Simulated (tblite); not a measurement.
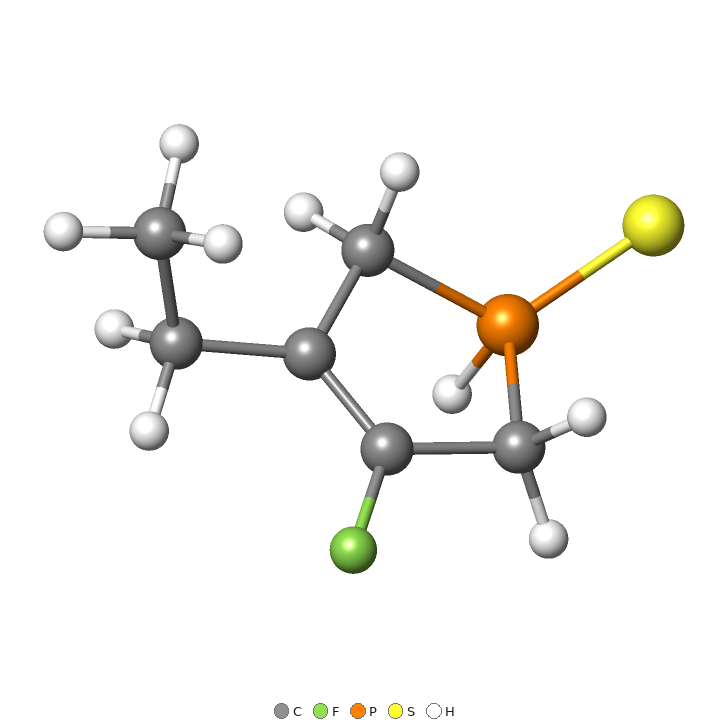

(Drawn from a calculation with tblite.)

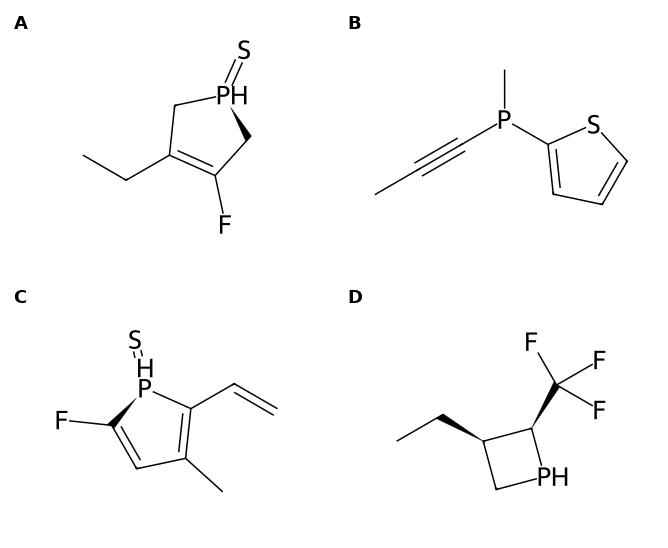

**Which structural formula matches the 3D model?**

A, `CCC1=C(F)C[P@H](=S)C1`.
